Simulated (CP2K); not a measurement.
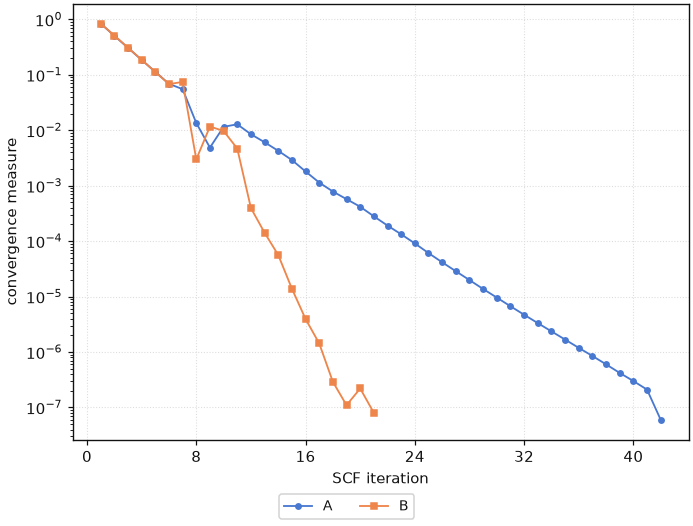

Two SCF runs that differ in one setting.
2,2,6,6-tetramethylpiperidine (SMILES CC1(C)CCCC(C)(C)N1); RHF PM3 (CP2K 2026.2).

A: level_shift set to 1.0
B: usual settings

Q: How did each SCF end?

A: Run B converged in 21 iterations. Run A converged in 42 iterations. A level shift pushes the empty orbitals up, which shortens each step: safer, but slower. Both end at the same energy within 1 meV.

Timing: of two timed runs behind this (inputs of 29 atoms), the shorter took 0.32 s of wall time and the longer 0.38 s, on one thread of Arm Neoverse V1. The hosts were shared with other jobs.
